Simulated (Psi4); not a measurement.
**BHO2 (oxoborinic acid) at M06-L/def2-TZVPP**

What is the energy change on altering one bond length of BHO2 (oxoborinic acid) at M06-L/def2-TZVPP? 

The results are computed with Psi4 1.11.

### Step 1. Starting point

BHO2 has 4 atoms, charge 0, and is taken as a singlet. As SMILES, `O=BO`. The shape is that of a PBE0-D4/def2-TZVP optimisation.

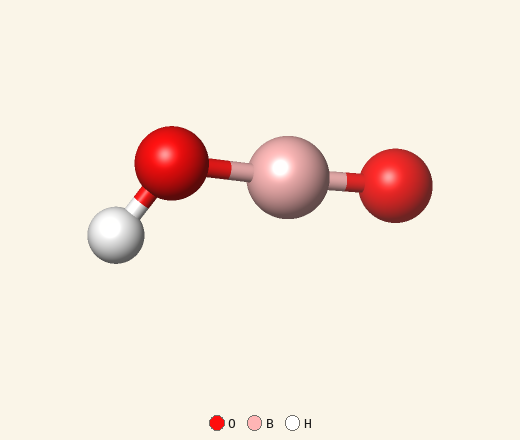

Viewed from a chosen angle; oxygen red, boron pink, hydrogen white.

### Step 2. A single-point energy at M06-L/def2-TZVPP

Contents of calc.inp:

```
memory 1600 mb

molecule system {
  0 1
  O     -1.555100     0.523500     0.428500
  B     -0.423900     0.132000     0.248600
  O      0.816700    -0.302000     0.108600
  H      1.162300    -0.353500    -0.785700
  units angstrom
  symmetry c1
}

set {
  basis def2-TZVPP
  puream true
  e_convergence 1e-09
  d_convergence 1e-08
  scf_type pk
  dft_radial_points 99
  dft_spherical_points 590
}

E, wfn = energy('m06-l', return_wfn=True)
```

Run with:

```console
$ psi4 calc.inp calc.out -n 1
```

calc.out (excerpt; [...] marks lines left out):

```text
[...]
  Running in c1 symmetry.
[...]
  Nuclear repulsion =   54.005576575383920
[...]
  Multiplicity = 1
[...]
  Nalpha       = 11
  Nbeta        = 11
[...]
    Number of basis functions: 107
[...]
   @RKS iter   1:  -175.69099759348387   -3.61096e-01   9.41880e-03 DIIS/ADIIS
[...]
   @RKS iter  12:  -176.03554695256850   -7.95808e-13   2.84802e-09 DIIS
[...]
    Orbital Energies [Eh]
    ---------------------
    Doubly Occupied:
       1A    -19.038250     2A    -18.945447     3A     -6.688200
       4A     -1.063078     5A     -0.946105     6A     -0.580207
       7A     -0.420766     8A     -0.389191     9A     -0.364670
      10A     -0.303097    11A     -0.291759
[...]
  @RKS Final Energy:  -176.03554695256850
   => Energetics <=
    Nuclear Repulsion Energy =             54.0055765753839196
    One-Electron Energy =                -347.9940214769702038
    Two-Electron Energy =                 139.6279634542507324
    DFT Exchange-Correlation Energy =     -21.6750655052329684
    Empirical Dispersion Energy =           0.0000000000000000
    VV10 Nonlocal Energy =                  0.0000000000000000
    Total Energy =                       -176.0355469525684953
[...]
 Multipole Moments:
 ------------------------------------------------------------------------------------
     Multipole            Electronic (a.u.)      Nuclear  (a.u.)        Total (a.u.)
 ------------------------------------------------------------------------------------
 L = 1.  Multiply by 2.5417464519 to convert [e a0] to [Debye]
 Dipole X            :         -0.2667325            1.4880401            1.2213076
 Dipole Y            :          0.0788211           -0.4555203           -0.3766993
 Dipole Z            :          0.2085401           -0.9694934           -0.7609532
 Magnitude           :                                                    1.4874624
[...]
```

Wall time 16 s (1 thread of AMD EPYC 9B45 (Zen 5), shared host); peak memory 0.6 GiB.

### Step 3. The distorted shape: energy and gradient at M06-L/def2-TZVPP

Contents of bho2.xyz:

```xyz
4
BHO2
O     -1.831563     0.564697     1.143896
B     -0.700363     0.173197     0.963996
O      0.540237    -0.260803     0.823996
H      1.162300    -0.353500    -0.785700
```

Contents of run.py:

```python
import psi4

psi4.set_memory(1600000000)
psi4.set_num_threads(1)
psi4.core.set_output_file('psi4.out', False)

with open('bho2.xyz') as f:
    atoms = ''.join(f.readlines()[2:])
mol = psi4.geometry('0 1\n' + atoms + 'symmetry c1')

psi4.set_options({
    'reference': 'rks',
    'puream': True,
    'e_convergence': 1e-09,
    'd_convergence': 1e-08,
    'scf_type': 'pk',
    'dft_radial_points': 99,
    'dft_spherical_points': 590,
})

result, w = psi4.gradient('m06-l/def2-TZVPP', return_wfn=True)
psi4.oeprop(w, 'DIPOLE', 'WIBERG_LOWDIN_INDICES', 'MAYER_INDICES')
print('gradient / Eh bohr^-1')
print(result.np.round(6))
print(f'energy = {w.energy():.10f} Eh')
for k, v in sorted(psi4.core.scalar_variables().items()):
    print(f'{k:45s} {v:18.10f}')
```

Run with:

```console
$ python run.py
```

psi4.out (excerpt; [...] marks lines left out):

```text
[...]
  Running in c1 symmetry.
[...]
  Nuclear repulsion =   51.493115201107990
[...]
  Multiplicity = 1
[...]
  Nalpha       = 11
  Nbeta        = 11
[...]
    Number of basis functions: 107
[...]
   @RKS iter   1:  -175.41297004653183   -3.00751e-01   9.93495e-03 ADIIS/DIIS
[...]
   @RKS iter  13:  -175.89426111832307   -2.22826e-11   9.80937e-09 DIIS
[...]
    Orbital Energies [Eh]
    ---------------------
    Doubly Occupied:
       1A    -19.041935     2A    -18.952356     3A     -6.677347
       4A     -0.991063     5A     -0.951053     6A     -0.456081
       7A     -0.389622     8A     -0.368102     9A     -0.366635
      10A     -0.304649    11A     -0.287183
[...]
  @RKS Final Energy:  -175.89426111832307
   => Energetics <=
    Nuclear Repulsion Energy =             51.4931152011079902
    One-Electron Energy =                -343.2901996043036661
    Two-Electron Energy =                 137.3819560651654115
    DFT Exchange-Correlation Energy =     -21.4791327802927725
    Empirical Dispersion Energy =           0.0000000000000000
    VV10 Nonlocal Energy =                  0.0000000000000000
    Total Energy =                       -175.8942611183230724
[...]
  -Total Gradient:
     Atom            X                  Y                   Z
    ------   -----------------  -----------------  -----------------
       1        0.015808410877    -0.005255043643    -0.005171870041
       2       -0.026194212285     0.007922850283     0.018237135551
       3       -0.025068850884     0.004151185026     0.059753614594
       4        0.035448428101    -0.006816225714    -0.072825392585
[...]
 Multipole Moments:
 ------------------------------------------------------------------------------------
     Multipole            Electronic (a.u.)      Nuclear  (a.u.)        Total (a.u.)
 ------------------------------------------------------------------------------------
 L = 1.  Multiply by 2.5417464519 to convert [e a0] to [Debye]
 Dipole X            :         -0.5677651            1.7472574            1.1794923
 Dipole Y            :          0.1533783           -0.4941475           -0.3407691
 Dipole Z            :          0.6215188           -1.6402630           -1.0187442
 Magnitude           :                                                    1.5953575
[...]
```

Standard output:

```text
gradient / Eh bohr^-1
[[ 0.015808 -0.005255 -0.005172]
 [-0.026194  0.007923  0.018237]
 [-0.025069  0.004151  0.059754]
 [ 0.035448 -0.006816 -0.072825]]
energy = -175.8942611183 Eh
CURRENT ENERGY                                   -175.8942611183
CURRENT REFERENCE ENERGY                         -175.8942611183
DD SOLVATION ENERGY                                 0.0000000000
DFT FUNCTIONAL TOTAL ENERGY                      -175.8942611183
DFT TOTAL ENERGY                                 -175.8942611183
DFT VV10 ENERGY                                     0.0000000000
DFT XC ENERGY                                     -21.4791327803
GRID ELECTRONS ALPHA                               11.0000000181
GRID ELECTRONS BETA                                11.0000000181
GRID ELECTRONS TOTAL                               22.0000000362
NUCLEAR REPULSION ENERGY                           51.4931152011
ONE-ELECTRON ENERGY                              -343.2901996043
PCM POLARIZATION ENERGY                             0.0000000000
PE ENERGY                                           0.0000000000
SCF ITERATION ENERGY                             -175.8942611183
SCF ITERATIONS                                     13.0000000000
SCF TOTAL ENERGY                                 -175.8942611183
TWO-ELECTRON ENERGY                               137.3819560652
XC GRID RADIAL POINTS                              99.0000000000
XC GRID SPHERICAL POINTS                          590.0000000000
XC GRID TOTAL POINTS                           227317.0000000000
```

It took 21 s on 1 thread of AMD EPYC 9B45 (Zen 5), shared host; peak memory 0.62 GiB.

### Step 4. Results

Level: M06-L/def2-TZVPP.

| quantity | value |
| --- | --- |
| first shape: total energy | -176.03555 Eh |
| first shape: dipole moment | 3.78 D |
| first shape: HOMO energy | -7.94 eV |
| first shape: LUMO energy | -0.44 eV |
| first shape: HOMO–LUMO gap | 7.50 eV |
| distorted shape: total energy | -175.89426 Eh |
| distorted shape: dipole moment | 4.05 D |
| distorted shape: HOMO energy | -7.81 eV |
| distorted shape: LUMO energy | -6.01 eV |
| distorted shape: HOMO–LUMO gap | 1.81 eV |
| distorted shape: largest force on an atom | 4.180 eV/Å |
| energy change with the O3–H4 bond stretched from 0.960 to 1.728 Å | 3.845 eV |

What this shows: With the O3–H4 bond stretched from 0.960 to 1.728 Å the energy rises by 3.84 eV (89 kcal/mol). The first shape isn't relaxed at this level, so the change isn't measured from a minimum.
